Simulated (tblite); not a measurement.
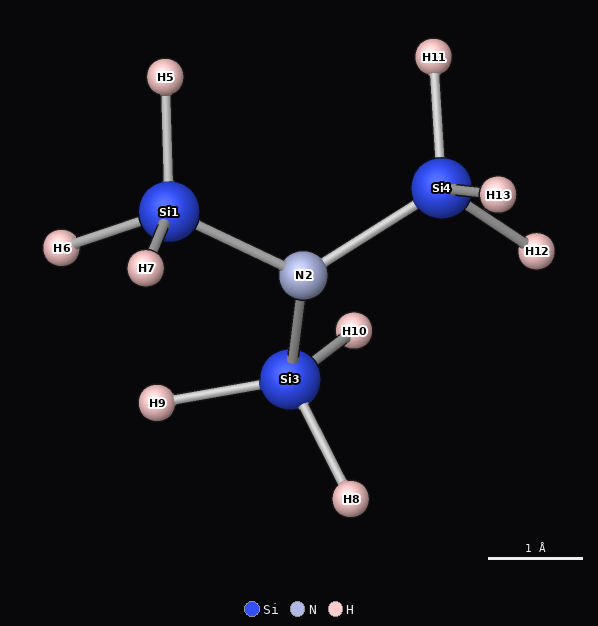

**Figure 1.** The starting structure (ball-and-stick view, seen at an oblique angle; atoms are numbered from 1 in the order of the input). Bond lengths as drawn: H–Si 1.45 to 1.52 Å and N–Si 1.73 to 1.75 Å.

# Geometry relaxation, with input and output: Si₃NH₉ (part 1 of 2)

System: Si₃NH₉, SMILES [SiH3]N([SiH3])[SiH3].
Method: GFN2-xTB geometry optimisation, gas phase (tblite 0.8.0).

### Input file
```
{"job": {"kind": "relax", "xc": "GFN2-xTB", "basis": "xTB"}, "charge": 0, "multiplicity": 1}
Si    -1.166113     1.140936    -0.574766
N      0.070419     0.180515     0.158342
Si    -0.376752    -1.032215     1.315061
Si     1.553709    -0.055850    -0.748193
H     -1.167922     1.194133    -2.020392
H     -2.489447     0.573826    -0.180046
H     -1.120469     2.504064    -0.020468
H      0.345929    -0.664733     2.589398
H     -1.828384    -0.953918     1.546669
H      0.028277    -2.350206     0.847345
H      1.388734    -0.505401    -2.139930
H      2.331146    -1.138695    -0.022995
H      2.447465     1.127622    -0.715886
```

The first line tells a small driver script what to run in tblite; the rest is the geometry in Å.

Launch command:
```bash
OMP_NUM_THREADS=1 python <driver script> task.json out
```

### What the program printed
```
step      E/eV     max force
  0    -347.27473    1.249
  1    -347.35136    0.707
  2    -347.38866    0.513
  3    -347.39796    0.465
  4    -347.43489    0.273
  5    -347.43996    0.250
  6    -347.44945    0.172
  7    -347.45415    0.181
  8    -347.46217    0.282
  9    -347.47163    0.329
 10    -347.48491    0.345
 11    -347.49725    0.278
 12    -347.50541    0.188
 13    -347.50899    0.131
 14    -347.51137    0.116
 15    -347.51342    0.095
 16    -347.51480    0.089
 17    -347.51582    0.086
 18    -347.51688    0.095
 19    -347.51810    0.087
 20    -347.51910    0.068
 21    -347.51952    0.036
 22    -347.51963    0.024
 23    -347.51968    0.025
 24    -347.51977    0.029
 25    -347.51991    0.042
 26    -347.52003    0.036
 27    -347.52009    0.017
 28    -347.52012    0.014
 29    -347.52015    0.016
 30    -347.52021    0.024
 31    -347.52028    0.030
 32    -347.52034    0.020
 33    -347.52036    0.010
 34    -347.52038    0.010
 35    -347.52040    0.013
 36    -347.52043    0.018
 37    -347.52046    0.014
 38    -347.52047    0.008
```

### Trajectory as extended XYZ (Å, eV, eV/Å), 36 of the 39 frames kept, from step=0 to step=38
```
13
Properties=species:S:1:pos:R:3:forces:R:3 step=0 energy=-347.27473
Si   -1.1661    1.1409   -0.5748   -1.0620   0.4700   0.4620
N     0.0704    0.1805    0.1583    0.3970  -0.2570  -0.8530
Si   -0.3768   -1.0322    1.3151    0.1100   0.1030   1.1660
Si    1.5537   -0.0559   -0.7482    0.9600  -0.4120   0.5650
H    -1.1679    1.1941   -2.0204    0.2280  -0.0620  -0.3170
H    -2.4894    0.5738   -0.1800    0.3770   0.1520  -0.1530
H    -1.1205    2.5041   -0.0205    0.1650  -0.0970  -0.0610
H     0.3459   -0.6647    2.5894   -0.3020  -0.2120  -0.5560
H    -1.8284   -0.9539    1.5467    0.2380  -0.0850  -0.0220
H     0.0283   -2.3502    0.8473   -0.0310  -0.1260  -0.0110
H     1.3887   -0.5054   -2.1399   -0.1900   0.1150   0.1410
H     2.3311   -1.1387   -0.0230   -0.4450   0.5070  -0.3510
H     2.4475    1.1276   -0.7159   -0.4440  -0.0950  -0.0100
13
Properties=species:S:1:pos:R:3:forces:R:3 step=1 energy=-347.35136
Si   -1.1813    1.1476   -0.5682   -0.4650   0.1930   0.1800
N     0.0761    0.1768    0.1462   -0.0040  -0.3360  -0.5470
Si   -0.3752   -1.0307    1.3317    0.1820   0.1660   0.4660
Si    1.5674   -0.0617   -0.7401    0.6020  -0.2760   0.2460
H    -1.1647    1.1933   -2.0249    0.1970  -0.0490  -0.1070
H    -2.4841    0.5760   -0.1822    0.1350   0.0610  -0.0650
H    -1.1181    2.5027   -0.0213    0.1460   0.0510   0.0100
H     0.3416   -0.6678    2.5815   -0.1540  -0.1300  -0.2800
H    -1.8250   -0.9551    1.5464    0.1630  -0.0740   0.0120
H     0.0278   -2.3520    0.8472   -0.0660  -0.0130   0.0620
H     1.3860   -0.5038   -2.1379   -0.1420   0.1250   0.2070
H     2.3248   -1.1315   -0.0280   -0.2640   0.2810  -0.1870
H     2.4411    1.1263   -0.7160   -0.3290   0.0010   0.0050
13
Properties=species:S:1:pos:R:3:forces:R:3 step=2 energy=-347.38866
Si   -1.1972    1.1543   -0.5619    0.1470  -0.0180  -0.0990
N     0.0768    0.1664    0.1283   -0.2130  -0.3410  -0.3190
Si   -0.3696   -1.0257    1.3479    0.0740   0.0860  -0.2750
Si    1.5871   -0.0707   -0.7317   -0.0280   0.0280  -0.0800
H    -1.1584    1.1917   -2.0288    0.1570  -0.0280   0.0720
H    -2.4793    0.5781   -0.1845   -0.1430  -0.0440   0.0320
H    -1.1135    2.5040   -0.0212    0.1260   0.1500   0.0650
H     0.3365   -0.6720    2.5720    0.0770   0.0000   0.1150
H    -1.8197   -0.9575    1.5467    0.1170  -0.0570   0.0430
H     0.0258   -2.3527    0.8490   -0.0850   0.0870   0.1340
H     1.3814   -0.4998   -2.1316   -0.0850   0.1100   0.2070
H     2.3161   -1.1221   -0.0343    0.0340  -0.1020   0.0820
H     2.4305    1.1261   -0.7159   -0.1790   0.1290   0.0240
13
Properties=species:S:1:pos:R:3:forces:R:3 step=3 energy=-347.39796
Si   -1.1979    1.1553   -0.5622    0.1450  -0.0200  -0.0900
N     0.0743    0.1601    0.1207   -0.2030  -0.2970  -0.2950
Si   -0.3679   -1.0238    1.3469    0.0540   0.0590  -0.2600
Si    1.5898   -0.0717   -0.7313   -0.0900   0.0520  -0.0710
H    -1.1552    1.1911   -2.0285    0.1500  -0.0200   0.0640
H    -2.4805    0.5779   -0.1844   -0.1260  -0.0300   0.0280
H    -1.1110    2.5062   -0.0203    0.1230   0.1160   0.0550
H     0.3367   -0.6727    2.5721    0.0860   0.0120   0.1170
H    -1.8172   -0.9587    1.5473    0.1020  -0.0480   0.0440
H     0.0244   -2.3516    0.8511   -0.0720   0.0660   0.1260
H     1.3795   -0.4977   -2.1277   -0.0790   0.0910   0.1490
H     2.3152   -1.1221   -0.0341    0.0630  -0.1290   0.1030
H     2.4263    1.1279   -0.7156   -0.1540   0.1490   0.0290
13
Properties=species:S:1:pos:R:3:forces:R:3 step=4 energy=-347.43489
Si   -1.1992    1.1611   -0.5654   -0.0110   0.0030   0.0110
N     0.0540    0.1151    0.0664   -0.1420  -0.0230  -0.1040
Si   -0.3571   -1.0126    1.3350   -0.0190  -0.0660   0.0600
Si    1.5997   -0.0745   -0.7301   -0.1780   0.0690   0.1020
H    -1.1312    1.1870   -2.0257    0.1050   0.0320  -0.0250
H    -2.4899    0.5766   -0.1836    0.0540   0.0940  -0.0220
H    -1.0919    2.5206   -0.0139    0.0990  -0.1130  -0.0140
H     0.3414   -0.6758    2.5759    0.0630   0.0530  -0.0190
H    -1.7993   -0.9667    1.5526   -0.0130   0.0120   0.0480
H     0.0140   -2.3447    0.8674    0.0300  -0.1120   0.0510
H     1.3655   -0.4831   -2.1038   -0.0500  -0.0380  -0.2650
H     2.3135   -1.1275   -0.0286    0.1120  -0.1110   0.1120
H     2.3971    1.1446   -0.7121   -0.0510   0.1990   0.0660
13
Properties=species:S:1:pos:R:3:forces:R:3 step=5 energy=-347.43996
Si   -1.1996    1.1623   -0.5658   -0.0360   0.0120  -0.0120
N     0.0481    0.1064    0.0549   -0.1290  -0.0220  -0.0130
Si   -0.3554   -1.0114    1.3339   -0.0260  -0.0770   0.0790
Si    1.5992   -0.0741   -0.7282   -0.1210   0.0350   0.0540
H    -1.1252    1.1867   -2.0256    0.0930   0.0420  -0.0300
H    -2.4908    0.5778   -0.1838    0.0610   0.1040  -0.0240
H    -1.0869    2.5216   -0.0130    0.0950  -0.1270  -0.0160
H     0.3431   -0.6756    2.5762    0.0600   0.0620  -0.0400
H    -1.7962   -0.9681    1.5543   -0.0330   0.0210   0.0510
H     0.0126   -2.3452    0.8712    0.0430  -0.1260   0.0430
H     1.3622   -0.4810   -2.1034   -0.0280  -0.0340  -0.2460
H     2.3147   -1.1299   -0.0261    0.0830  -0.0560   0.0810
H     2.3909    1.1505   -0.7105   -0.0610   0.1660   0.0730
13
Properties=species:S:1:pos:R:3:forces:R:3 step=7 energy=-347.45415
Si   -1.2030    1.1660   -0.5699    0.0030  -0.0260  -0.0860
N     0.0238    0.0789    0.0257    0.0190  -0.0590   0.1700
Si   -0.3521   -1.0135    1.3348   -0.0500  -0.1110   0.0500
Si    1.5932   -0.0729   -0.7236    0.0200  -0.0640  -0.1390
H    -1.1026    1.1892   -2.0271    0.0490   0.0660  -0.0500
H    -2.4906    0.5879   -0.1857   -0.0220   0.0890  -0.0130
H    -1.0665    2.5169   -0.0108    0.0830  -0.0690   0.0080
H     0.3520   -0.6707    2.5739    0.0540   0.0740  -0.0740
H    -1.7904   -0.9702    1.5627   -0.0670   0.0290   0.0600
H     0.0115   -2.3544    0.8848    0.0500  -0.0950   0.0500
H     1.3523   -0.4759   -2.1142    0.0610   0.0330   0.0010
H     2.3213   -1.1368   -0.0157   -0.0510   0.1610  -0.0570
H     2.3677    1.1756   -0.7008   -0.1480  -0.0280   0.0810
13
Properties=species:S:1:pos:R:3:forces:R:3 step=8 energy=-347.46217
Si   -1.2045    1.1665   -0.5754    0.0980  -0.0930  -0.0630
N     0.0108    0.0645    0.0194    0.1220  -0.0560   0.1260
Si   -0.3534   -1.0206    1.3385   -0.0500  -0.0970   0.0070
Si    1.5876   -0.0736   -0.7256    0.0130  -0.0580  -0.1410
H    -1.0889    1.1938   -2.0303    0.0280   0.0640  -0.0670
H    -2.4902    0.5980   -0.1875   -0.0980   0.0580  -0.0090
H    -1.0524    2.5093   -0.0099    0.0800  -0.0030   0.0260
H     0.3595   -0.6641    2.5695    0.0420   0.0600  -0.0770
H    -1.7913   -0.9694    1.5698   -0.0570   0.0150   0.0620
H     0.0140   -2.3649    0.8937    0.0320  -0.0510   0.0660
H     1.3498   -0.4734   -2.1250    0.0900   0.0640   0.1230
H     2.3245   -1.1353   -0.0112   -0.1040   0.2320  -0.1200
H     2.3509    1.1894   -0.6918   -0.1960  -0.1360   0.0670
13
Properties=species:S:1:pos:R:3:forces:R:3 step=9 energy=-347.47163
Si   -1.2040    1.1650   -0.5829    0.1850  -0.1510  -0.0070
N    -0.0016    0.0475    0.0154    0.1910  -0.0430   0.0470
Si   -0.3562   -1.0315    1.3434   -0.0370  -0.0510  -0.0390
Si    1.5804   -0.0753   -0.7305   -0.0190  -0.0200  -0.0860
H    -1.0725    1.2007   -2.0357    0.0080   0.0550  -0.0710
H    -2.4913    0.6115   -0.1900   -0.1480   0.0310  -0.0150
H    -1.0342    2.4996   -0.0085    0.0760   0.0440   0.0330
H     0.3693   -0.6550    2.5624    0.0210   0.0340  -0.0800
H    -1.7940   -0.9680    1.5796   -0.0320  -0.0070   0.0600
H     0.0180   -2.3788    0.9053    0.0050  -0.0070   0.0830
H     1.3489   -0.4696   -2.1365    0.1030   0.0780   0.1960
H     2.3264   -1.1290   -0.0083   -0.1300   0.2550  -0.1620
H     2.3275    1.2030   -0.6797   -0.2240  -0.2170   0.0410
13
Properties=species:S:1:pos:R:3:forces:R:3 step=10 energy=-347.48491
Si   -1.2000    1.1598   -0.5935    0.2360  -0.1820   0.0770
N    -0.0157    0.0219    0.0105    0.2070  -0.0160  -0.0520
Si   -0.3610   -1.0482    1.3501   -0.0060   0.0320  -0.0840
Si    1.5695   -0.0780   -0.7390   -0.0700   0.0510   0.0210
H    -1.0484    1.2119   -2.0450   -0.0210   0.0320  -0.0420
H    -2.4957    0.6319   -0.1940   -0.1460   0.0140  -0.0420
H    -1.0061    2.4860   -0.0059    0.0680   0.0500   0.0210
H     0.3838   -0.6411    2.5502   -0.0150  -0.0080  -0.0850
H    -1.7986   -0.9662    1.5950    0.0120  -0.0380   0.0510
H     0.0238   -2.3993    0.9239   -0.0310   0.0420   0.0980
H     1.3497   -0.4624   -2.1494    0.1040   0.0750   0.2130
H     2.3266   -1.1144   -0.0074   -0.1170   0.2140  -0.1770
H     2.2887    1.2182   -0.6613   -0.2200  -0.2660   0.0000
13
Properties=species:S:1:pos:R:3:forces:R:3 step=11 energy=-347.49725
Si   -1.1925    1.1520   -0.6020    0.1910  -0.1430   0.1290
N    -0.0250   -0.0032    0.0046    0.1310   0.0110  -0.0970
Si   -0.3654   -1.0628    1.3551    0.0240   0.0990  -0.1020
Si    1.5591   -0.0799   -0.7469   -0.1110   0.1100   0.1060
H    -1.0261    1.2229   -2.0544   -0.0460   0.0040   0.0250
H    -2.5024    0.6513   -0.1988   -0.0670   0.0170  -0.0820
H    -0.9783    2.4743   -0.0032    0.0560   0.0010  -0.0080
H     0.3968   -0.6285    2.5368   -0.0440  -0.0420  -0.0830
H    -1.8023   -0.9654    1.6104    0.0550  -0.0610   0.0360
H     0.0285   -2.4175    0.9434   -0.0590   0.0710   0.1020
H     1.3525   -0.4540   -2.1565    0.0890   0.0490   0.1430
H     2.3241   -1.0962   -0.0104   -0.0510   0.1050  -0.1380
H     2.2476    1.2270   -0.6441   -0.1670  -0.2200  -0.0320
13
Properties=species:S:1:pos:R:3:forces:R:3 step=12 energy=-347.50541
Si   -1.1849    1.1449   -0.6048    0.0810  -0.0540   0.1100
N    -0.0280   -0.0202   -0.0021    0.0070   0.0240  -0.0610
Si   -0.3671   -1.0692    1.3560    0.0270   0.1030  -0.0840
Si    1.5523   -0.0798   -0.7502   -0.1130   0.1000   0.1120
H    -1.0128    1.2295   -2.0595   -0.0600  -0.0170   0.0900
H    -2.5081    0.6635   -0.2035    0.0290   0.0270  -0.1080
H    -0.9596    2.4677   -0.0014    0.0470  -0.0590  -0.0290
H     0.4038   -0.6219    2.5266   -0.0450  -0.0460  -0.0640
H    -1.8027   -0.9664    1.6207    0.0700  -0.0640   0.0200
H     0.0297   -2.4268    0.9579   -0.0650   0.0690   0.0890
H     1.3558   -0.4469   -2.1557    0.0690   0.0160   0.0290
H     2.3207   -1.0820   -0.0156    0.0330  -0.0140  -0.0670
H     2.2176    1.2277   -0.6342   -0.0810  -0.0840  -0.0370
13
Properties=species:S:1:pos:R:3:forces:R:3 step=13 energy=-347.50899
Si   -1.1806    1.1415   -0.6040   -0.0040   0.0150   0.0580
N    -0.0299   -0.0288   -0.0087   -0.0610   0.0260  -0.0020
Si   -0.3667   -1.0690    1.3542    0.0110   0.0630  -0.0420
Si    1.5486   -0.0782   -0.7495   -0.0680   0.0360   0.0660
H    -1.0077    1.2314   -2.0596   -0.0630  -0.0230   0.1090
H    -2.5103    0.6685   -0.2074    0.0670   0.0300  -0.1090
H    -0.9506    2.4650   -0.0009    0.0450  -0.0790  -0.0290
H     0.4056   -0.6206    2.5216   -0.0310  -0.0300  -0.0450
H    -1.8005   -0.9686    1.6253    0.0560  -0.0540   0.0130
H     0.0283   -2.4284    0.9660   -0.0550   0.0480   0.0700
H     1.3578   -0.4430   -2.1530    0.0600  -0.0010  -0.0330
H     2.3196   -1.0768   -0.0189    0.0640  -0.0560  -0.0330
H     2.2029    1.2268   -0.6310   -0.0220   0.0240  -0.0250
13
Properties=species:S:1:pos:R:3:forces:R:3 step=14 energy=-347.51137
Si   -1.1781    1.1400   -0.6029   -0.0530   0.0540   0.0090
N    -0.0340   -0.0364   -0.0154   -0.0740   0.0260   0.0410
Si   -0.3659   -1.0678    1.3521   -0.0080   0.0180   0.0040
Si    1.5448   -0.0767   -0.7479   -0.0080  -0.0230   0.0120
H    -1.0037    1.2324   -2.0577   -0.0630  -0.0210   0.0960
H    -2.5108    0.6729   -0.2120    0.0600   0.0230  -0.0960
H    -0.9422    2.4618   -0.0008    0.0460  -0.0680  -0.0140
H     0.4070   -0.6198    2.5174   -0.0140  -0.0110  -0.0270
H    -1.7975   -0.9712    1.6292    0.0280  -0.0410   0.0100
H     0.0262   -2.4291    0.9738   -0.0410   0.0240   0.0500
H     1.3595   -0.4398   -2.1519    0.0580  -0.0040  -0.0450
H     2.3204   -1.0747   -0.0211    0.0610  -0.0530  -0.0260
H     2.1909    1.2286   -0.6286    0.0090   0.0760  -0.0130
13
Properties=species:S:1:pos:R:3:forces:R:3 step=15 energy=-347.51342
Si   -1.1765    1.1393   -0.6024   -0.0650   0.0640  -0.0260
N    -0.0405   -0.0447   -0.0216   -0.0440   0.0220   0.0550
Si   -0.3656   -1.0676    1.3508   -0.0230  -0.0190   0.0410
Si    1.5404   -0.0759   -0.7464    0.0450  -0.0530  -0.0350
H    -0.9996    1.2336   -2.0547   -0.0600  -0.0170   0.0550
H    -2.5104    0.6788   -0.2185    0.0170   0.0070  -0.0720
H    -0.9315    2.4566   -0.0008    0.0480  -0.0270   0.0120
H     0.4091   -0.6185    2.5124    0.0040   0.0080  -0.0040
H    -1.7945   -0.9743    1.6340   -0.0090  -0.0290   0.0110
H     0.0238   -2.4308    0.9832   -0.0270  -0.0010   0.0290
H     1.3621   -0.4366   -2.1531    0.0560  -0.0010  -0.0270
H     2.3225   -1.0731   -0.0233    0.0430  -0.0330  -0.0310
H     2.1774    1.2332   -0.6254    0.0170   0.0810  -0.0060
13
Properties=species:S:1:pos:R:3:forces:R:3 step=16 energy=-347.51480
Si   -1.1760    1.1393   -0.6027   -0.0430   0.0450  -0.0280
N    -0.0460   -0.0503   -0.0242    0.0020   0.0160   0.0360
Si   -0.3664   -1.0687    1.3511   -0.0260  -0.0280   0.0490
Si    1.5368   -0.0761   -0.7462    0.0620  -0.0420  -0.0480
H    -0.9972    1.2349   -2.0520   -0.0540  -0.0140   0.0040
H    -2.5099    0.6843   -0.2249   -0.0350  -0.0110  -0.0490
H    -0.9219    2.4514   -0.0006    0.0480   0.0200   0.0350
H     0.4112   -0.6166    2.5079    0.0160   0.0180   0.0180
H    -1.7931   -0.9769    1.6384   -0.0370  -0.0220   0.0130
H     0.0219   -2.4331    0.9913   -0.0200  -0.0180   0.0150
H     1.3655   -0.4342   -2.1556    0.0500   0.0030  -0.0040
H     2.3249   -1.0718   -0.0258    0.0270  -0.0200  -0.0350
H     2.1666    1.2380   -0.6225    0.0100   0.0530  -0.0070
13
Properties=species:S:1:pos:R:3:forces:R:3 step=17 energy=-347.51582
Si   -1.1761    1.1396   -0.6033   -0.0120   0.0170  -0.0070
N    -0.0490   -0.0526   -0.0236    0.0370   0.0080   0.0050
Si   -0.3678   -1.0704    1.3524   -0.0190  -0.0170   0.0360
Si    1.5349   -0.0767   -0.7470    0.0520  -0.0130  -0.0320
H    -0.9974    1.2356   -2.0502   -0.0460  -0.0110  -0.0400
H    -2.5102    0.6881   -0.2306   -0.0720  -0.0230  -0.0300
H    -0.9144    2.4475    0.0001    0.0460   0.0530   0.0490
H     0.4130   -0.6147    2.5047    0.0200   0.0200   0.0350
H    -1.7934   -0.9790    1.6418   -0.0500  -0.0190   0.0140
H     0.0205   -2.4354    0.9970   -0.0170  -0.0260   0.0070
H     1.3697   -0.4328   -2.1581    0.0410   0.0050   0.0070
H     2.3272   -1.0708   -0.0286    0.0190  -0.0160  -0.0330
H     2.1596    1.2416   -0.6206    0.0000   0.0220  -0.0100
13
Properties=species:S:1:pos:R:3:forces:R:3 step=18 energy=-347.51688
Si   -1.1764    1.1404   -0.6034    0.0180  -0.0110   0.0210
N    -0.0498   -0.0524   -0.0211    0.0570  -0.0040  -0.0250
Si   -0.3696   -1.0720    1.3544   -0.0070   0.0050   0.0130
Si    1.5343   -0.0774   -0.7483    0.0290   0.0220  -0.0010
H    -1.0003    1.2358   -2.0490   -0.0350  -0.0080  -0.0730
H    -2.5116    0.6905   -0.2366   -0.0890  -0.0280  -0.0140
H    -0.9079    2.4451    0.0016    0.0390   0.0680   0.0530
H     0.4143   -0.6130    2.5028    0.0190   0.0180   0.0450
H    -1.7951   -0.9814    1.6446   -0.0510  -0.0160   0.0140
H     0.0188   -2.4374    1.0016   -0.0160  -0.0290   0.0020
H     1.3750   -0.4320   -2.1603    0.0280   0.0040   0.0070
H     2.3298   -1.0705   -0.0323    0.0150  -0.0180  -0.0270
H     2.1550    1.2444   -0.6198   -0.0070  -0.0040  -0.0140
13
Properties=species:S:1:pos:R:3:forces:R:3 step=20 energy=-347.51910
Si   -1.1775    1.1427   -0.6009    0.0370  -0.0340   0.0370
N    -0.0462   -0.0482   -0.0158    0.0320  -0.0220  -0.0410
Si   -0.3731   -1.0719    1.3582    0.0140   0.0300  -0.0210
Si    1.5374   -0.0776   -0.7499   -0.0150   0.0500   0.0430
H    -1.0130    1.2337   -2.0489   -0.0120   0.0010  -0.0610
H    -2.5188    0.6904   -0.2499   -0.0380  -0.0070   0.0090
H    -0.8965    2.4462    0.0075    0.0050   0.0220   0.0260
H     0.4157   -0.6107    2.5038   -0.0030   0.0070   0.0360
H    -1.8008   -0.9878    1.6487   -0.0150  -0.0020   0.0030
H     0.0129   -2.4397    1.0082   -0.0140  -0.0140  -0.0010
H     1.3881   -0.4312   -2.1622    0.0010   0.0000  -0.0120
H     2.3363   -1.0737   -0.0423    0.0100  -0.0140  -0.0080
H     2.1520    1.2479   -0.6223   -0.0030  -0.0190  -0.0110
```
